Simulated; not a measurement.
C₂H₃Cl₂FSi: several calculations on one system

## 1. Relaxation

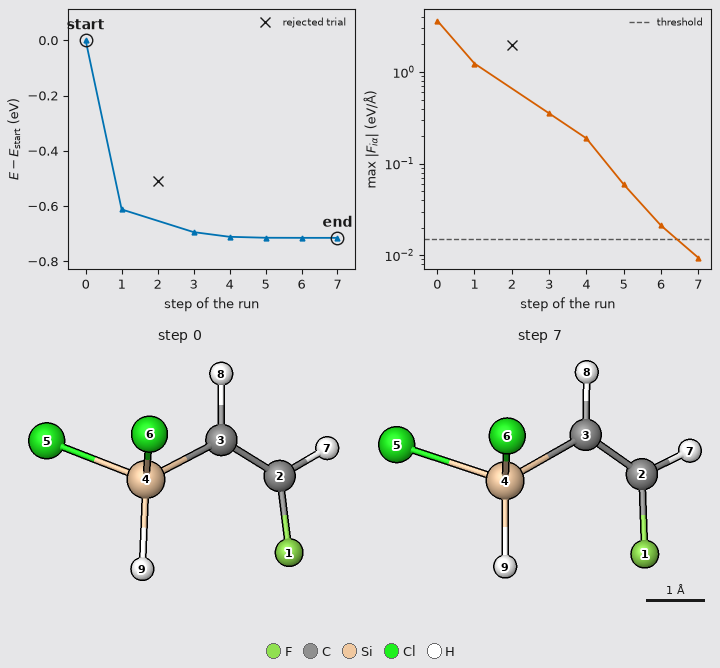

First and last geometry of a relaxation of C2H3Cl2FSi, with the history of the run. A ball-and-stick model, seen at a tilt.

The run was meant to prepare an end point of a later path (torsion) calculation, from a guessed geometry; whether the relaxed structure still is that end point isn't judged here.

Computed with an electronic-structure code, RKS PBE0/6-31G. (no spin polarisation; force threshold 0.015 eV/Å; at most 40 steps)

Q: Read the history and describe the run.

A: It converged. Cl5 moves most after the best rigid fit: 0.19 Å. By element the largest moves are Cl 0.19 Å, H 0.13 Å, C 0.12 Å, F 0.08 Å, Si 0.03 Å. Near-neighbour distances that change, for instance: Si4–Cl6 2.000 → 2.169 Å, Si4–Cl5 2.052 → 2.169 Å, C3–Si4 1.759 → 1.866 Å, Si4–H9 1.553 → 1.486 Å. Bond angles that change, for instance: Si4–C3–H8 112.6° → 118.0°, C2–C3–Si4 129.0° → 123.9°, C3–Si4–Cl5 104.6° → 108.2°. After 6 accepted moves (7 points after the start) the energy has fallen by 0.715 eV. The largest force component goes from 3.6 to 0.0094 eV/Å. The line search rejected the trial step at point 2 of the run, counted from 0.

## 2. Relaxation

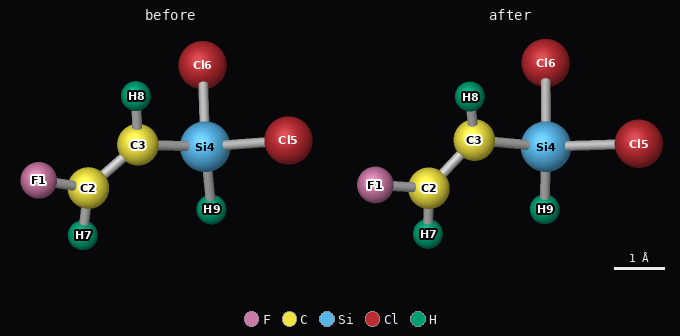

The structure of C2H3Cl2FSi before (left) and after (right) a relaxation, at one scale.

Style: ball-and-stick. Shown at a tilt.

The run was meant to prepare an end point of a later path (torsion) calculation, from a guessed geometry; whether the relaxed structure still is that end point isn't judged here.

These are results of RKS PBE0/6-31G, not measurements.

Input file:
```yaml
crystal:
  periodic: [false, false, false]
  atoms:
    - { symbol: F, position_ang: [-0.5999, -2.1488, -0.4227] }
    - { symbol: C, position_ang: [0.3823, -1.3373, -0.8198] }
    - { symbol: C, position_ang: [0.5054, -0.076, -0.4172] }
    - { symbol: Si, position_ang: [1.70958, 1.12144, -0.87674] }
    - { symbol: Cl, position_ang: [2.53229, 1.7376, 0.8997] }
    - { symbol: Cl, position_ang: [0.79019, 2.69532, -1.69999] }
    - { symbol: H, position_ang: [1.0706, -1.871, -1.4838] }
    - { symbol: H, position_ang: [-0.32074, 0.36127, 0.24679] }
    - { symbol: H, position_ang: [2.85242, 0.64217, -1.81291] }
basis:
  gaussian: { orbitals: "6-31G" }
hamiltonian:
  xc: pbe0
relax:
  f_tol: 0.015
  max_steps: 40
```

Run as
```bash
dft run input.yaml --threads 1 --pin off --max-ram 2048MiB --backend cpu --events-out ev --progress --plain --runs-dir out
```

Q: What changed between the two?

A: The largest move after the best rigid fit is that of Cl5, 0.22 Å. By element the largest moves are Cl 0.22 Å, H 0.18 Å, C 0.14 Å, F 0.12 Å, Si 0.03 Å. Some distances before and after: Si4–Cl6 2.000 → 2.165 Å, Si4–Cl5 2.052 → 2.165 Å, C3–Si4 1.759 → 1.860 Å, Si4–H9 1.553 → 1.492 Å. Among the angles between lasting bonds that change: C2–C3–Si4 129.0° → 120.4°, Si4–C3–H8 112.6° → 119.5°, C3–Si4–Cl5 104.6° → 110.0°. After 7 accepted moves (8 points after the start) the energy has fallen by 66.8 kJ/mol. Largest force component: 3.3 eV/Å at the start, 0.01 eV/Å at the end. The line search rejected the trial step at point 2 of the run, counted from 0. The run took 40 s on 1 thread of Arm Neoverse V2, with other jobs on the host, peak memory 0.17 GiB.

## 3. Path

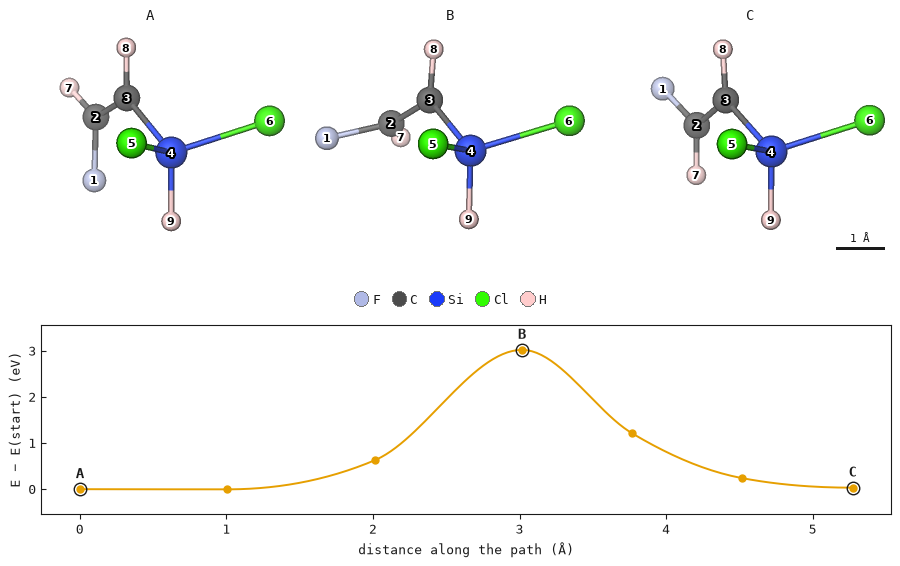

A search for the minimum-energy path of C2H3Cl2FSi by the nudged elastic band. Images are numbered from 0 (start) to 6 (end). Frames A to C are images 0, 3, 6. A ball-and-stick model, seen from a free direction.

All numbers below come from RKS PBE0/6-31G. Settings: 5 movable images; climbing image; force threshold 0.03 eV/Å; iteration limit 54; starting path through a guess of the saddle point.

> What happens along the path, and what is the barrier?

The highest point, image 3, lies 3.02 eV above the start and 2.99 eV above the end; the end is at +0.03 eV relative to the start. The motion is a rotation about the C2–C3 bond by about 180°. No bond forms or breaks between the ends. Bond angles that change up to the highest image, for instance: F1–C2–H7 111.2° → 104.1°, C3–Si4–Cl5 108.2° → 114.3°. The band converged in 16 iterations. The largest component of the band force went from 24 to 0.019 eV/Å. The climbing image converged on the top of the path. Its vibrational analysis gives one imaginary mode (2487i cm⁻¹), as a transition state must have.
